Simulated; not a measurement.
CH₂AlNO (SMILES O=C=[N][AlH2])

Input file:

```
crystal:
  periodic: [false, false, false]
  atoms:
    - { symbol: O, position_ang: [1.6334, -1.6115, 1.5383] }
    - { symbol: C, position_ang: [0.9508, -1.2279, 0.517] }
    - { symbol: "N", position_ang: [0.2751, -0.8733, -0.5309] }
    - { symbol: Al, position_ang: [-0.6132, 0.7663, -0.5199] }
    - { symbol: H, position_ang: [-0.47562, 1.72434, 0.80576] }
    - { symbol: H, position_ang: [-1.3473, 1.3642, -1.81526] }
basis:
  gaussian: { orbitals: def2-SVP }
hamiltonian:
  xc: blyp
  dispersion: d4
relax:
  f_tol: 0.015
  max_steps: 40
output:
  orbitals: {}
```

Command:

```sh
dft run input.yaml --threads 1 --pin off --max-ram 2048MiB --backend cpu --events-out ev --progress --plain --runs-dir out
```

The fields are those of the relaxed geometry.

The calculation used RKS BLYP-D4/def2-SVP.

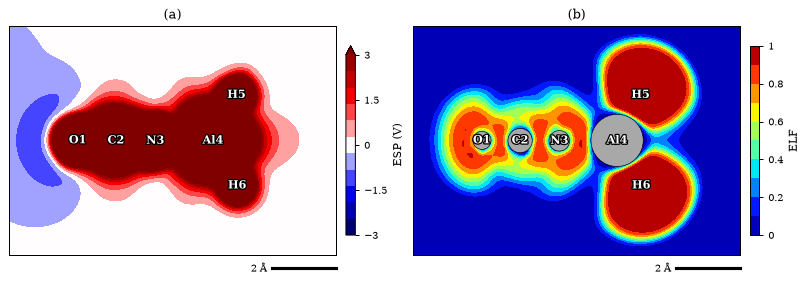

Figure 1. (a) electrostatic potential; (b) ELF on the molecular plane. Grey discs cover the atomic cores in the ELF map.

What does the map show?

Answer. The plane passes through O, C, N, Al and H nuclei. C–O (1.18 Å): the ELF peaks at about 0.85 between the atoms; a multiple bond. C–N (1.22 Å): the ELF peaks at about 0.85 between the atoms; a short, multiple covalent bond. Al–N (1.79 Å): the ELF peaks at about 0.90 in the valence shell of N, 0.7 Å from its nucleus, and is about 0.50 at the midpoint. Al–H (1.58 Å): the ELF climbs to about 1 towards the hydrogen. The ELF also peaks beside O1, away from the bonds: lone-pair regions. In this plane, outside the dense part of the molecule, the potential is most negative (−1.2 V) near O1.

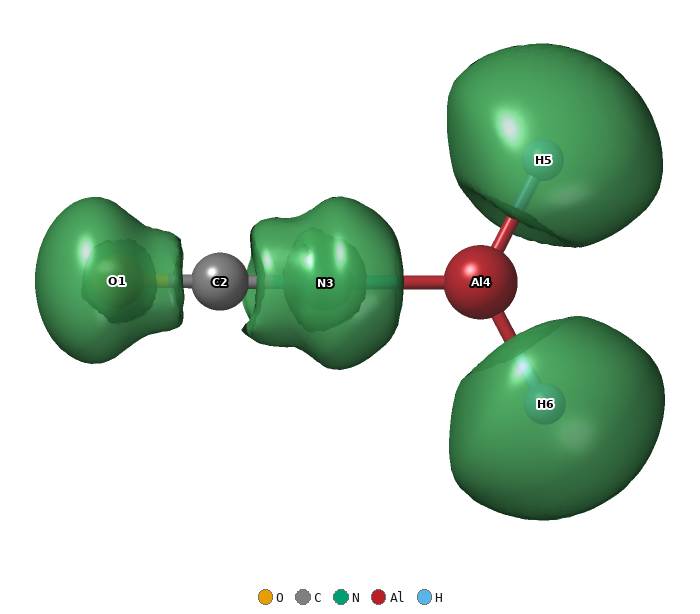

Figure 2. Isosurface of the electron localisation function at 0.75 (green), seen across its widest extent. Core shells and regions of very low density are left out.

Identify the bonds, lone pairs and shells in this picture.

Answer. The ELF exceeds this value in two regions around hydrogen nuclei, one region on N in which the atom's valence shell and bonds are merged and one region on O in which the atom's valence shell and bonds are merged.

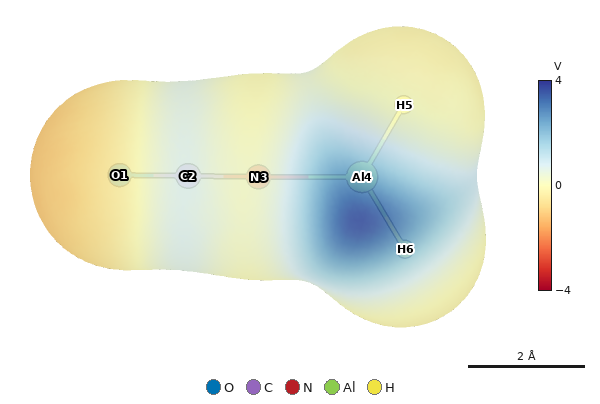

Figure 3. The electrostatic potential painted on the density surface at 0.002 e/bohr³, seen at a tilt; the colour scale runs from red (negative) to blue (positive).

Where is the surface potential most negative and most positive?

Answer. The most negative region (about −1.1 V) lies over O1, the most positive (about +3.5 V) over Al4. O1 is a likely acceptor of a hydrogen bond.

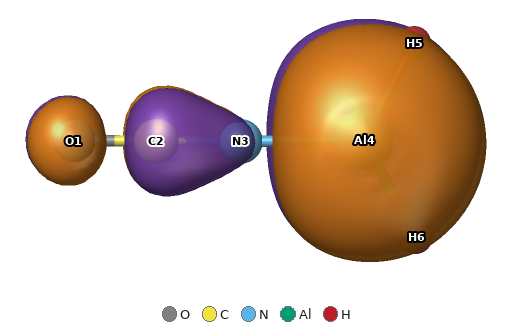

Figure 4. The LUMO at ±0.08 Å⁻³ᐟ² (orange and purple are the two phases), seen across its widest extent.

What is the character of this orbital?

Answer. By Hirshfeld shares it lies mainly on Al4 (about 75 %) and C2 (about 5 %); it changes sign across the molecular plane (π type). Its energy is −2.34 eV.

The BLYP-D4/def2-SVP relaxation behind this (6 atoms in its input) took 23 s (wall time) on one thread of Arm Neoverse V1, with a peak memory of 0.15 GiB. The host was shared, so the time is rough. The program was a development build.
